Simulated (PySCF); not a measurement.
Run report: C4N2O, NMR shielding calculation

System: C4N2O.
Method: GIAO PBE0/pcSseg-1 NMR shielding, non-relativistic, gas phase (PySCF 2.14.0).

Some settings of this run were made unusual or wrong on purpose. The geometry comes from this level: GFN2-xTB, MD frame at 4800 fs, 4000 K.

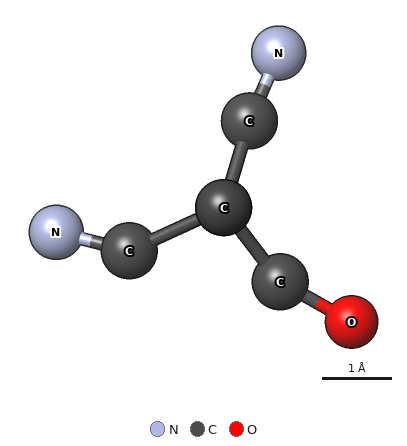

**Figure 1.** The input geometry (ball-and-stick view, seen at a tilt). Bond lengths as drawn: C–C 1.44 to 1.61 Å, C–N 1.13 to 1.14 Å and C–O 1.20 Å.

### Input file
```
{"job": {"kind": "nmr", "xc": "PBE0", "basis": "pcSseg-1", "pop": false}, "charge": 0, "multiplicity": 1}
N      5.567348    -2.218077    -1.584234
C      5.261921    -3.182298    -1.054993
C      4.281247    -4.452563    -1.160959
C      4.284720    -4.716845     0.257225
O      3.987927    -5.339106     1.240565
C      2.915475    -4.096923    -1.600513
N      1.843130    -4.027569    -1.963566
```

The first line tells a small driver script what to run in PySCF; the rest is the geometry in Å.

Launched with:
```bash
OMP_NUM_THREADS=1 python <driver script> task.json out
```

### Output
```
coarse grid: 7560 points
cycle   1  E = -336.2650851045  dE =  1.210e+00  |g| = 1.018e+00  |ddm| = 2.744e+00
cycle   2  E = -334.4951115977  dE =  1.770e+00  |g| = 3.108e+00  |ddm| = 2.522e+00
cycle   3  E = -336.4890578954  dE = -1.994e+00  |g| = 2.648e-01  |ddm| = 1.907e+00
cycle   4  E = -336.4976444751  dE = -8.587e-03  |g| = 2.217e-01  |ddm| = 3.964e-01
cycle   5  E = -336.5080716987  dE = -1.043e-02  |g| = 5.519e-02  |ddm| = 1.498e-01
cycle   6  E = -336.5087242944  dE = -6.526e-04  |g| = 1.581e-02  |ddm| = 3.884e-02
cycle   7  E = -336.5087674461  dE = -4.315e-05  |g| = 6.318e-03  |ddm| = 1.277e-02
cycle   8  E = -336.5087776271  dE = -1.018e-05  |g| = 1.047e-03  |ddm| = 5.733e-03
cycle   9  E = -336.5087776848  dE = -5.771e-08  |g| = 9.977e-04  |ddm| = 1.378e-03
final grid: 78024 points
cycle  10  E = -336.5606520802  dE =  5.505e-06  |g| = 1.193e-02  |ddm| = 2.211e-02
cycle  11  E = -336.5605084888  dE =  1.436e-04  |g| = 2.992e-02  |ddm| = 2.139e-02
cycle  12  E = -336.5606782482  dE = -1.698e-04  |g| = 2.075e-03  |ddm| = 1.548e-02
cycle  13  E = -336.5606790105  dE = -7.623e-07  |g| = 8.064e-04  |ddm| = 1.666e-03
cycle  14  E = -336.5606791521  dE = -1.416e-07  |g| = 1.057e-04  |ddm| = 4.880e-04
cycle  15  E = -336.5606791543  dE = -2.182e-09  |g| = 5.468e-05  |ddm| = 1.132e-04
cycle  16  E = -336.5606791549  dE = -5.465e-10  |g| = 2.642e-05  |ddm| = 4.271e-05
```

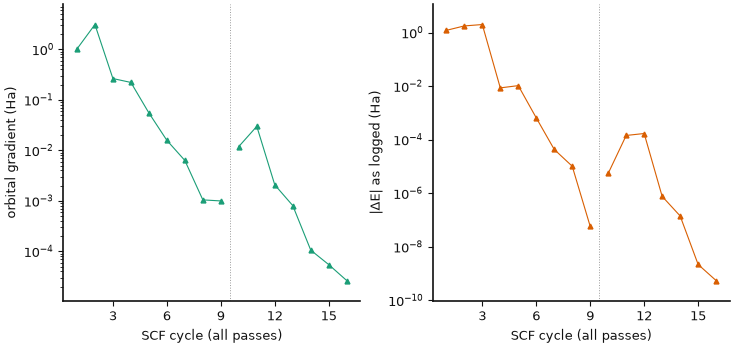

**Figure 2.** Convergence of the self-consistent field: orbital gradient and size of the energy change against the SCF cycle. The dotted line marks the change from a coarse to the final integration grid. The first 9 cycles use a coarse grid, the final grid takes over at cycle 10, and the field converges after 16 cycles in all.

```
converged SCF energy = -336.5606791549

GIAO shielding tensors (ppm)
atom      isotropic    diamagn.    paramagn.     s11        s22        s33       span
  0 N     -147.052     337.666    -484.718   -421.169   -233.128    213.141    634.310
  1 C       75.879     275.020    -199.142    -59.075     -4.904    291.615    350.690
  2 C      159.018     266.352    -107.334     90.241    164.211    222.602    132.361
  3 C      -31.425     270.219    -301.645   -132.272   -119.349    157.345    289.617
  4 O     -152.720     398.001    -550.721   -322.492   -113.157    -22.512    299.980
  5 C       79.801     263.402    -183.601    -30.609    -21.986    291.997    322.606
  6 N      -71.651     341.373    -413.024   -238.014   -225.849    248.908    486.922
```

### Outcome

| quantity | value |
| --- | --- |
| outcome | converged |
| total energy | −336.560679 hartree |
| HOMO | −9.01 eV |
| LUMO | −4.32 eV |
| dipole moment | 3.37 D |
| isotropic shielding, N | −147.1 to −71.7 ppm |
| isotropic shielding, C | −31.4 to 159.0 ppm |
| isotropic shielding, O | −152.7 ppm |
| hardware | 1 CPU thread, shared host |
| wall time | 5.4 s |
| peak memory | 0.54 GiB |

Some settings of this run were drawn to be unusual or wrong. It converged; results that depend on the unusual settings are not reference values.

Hardware used: one thread of AMD EPYC 7B13. The machine was shared with other jobs.
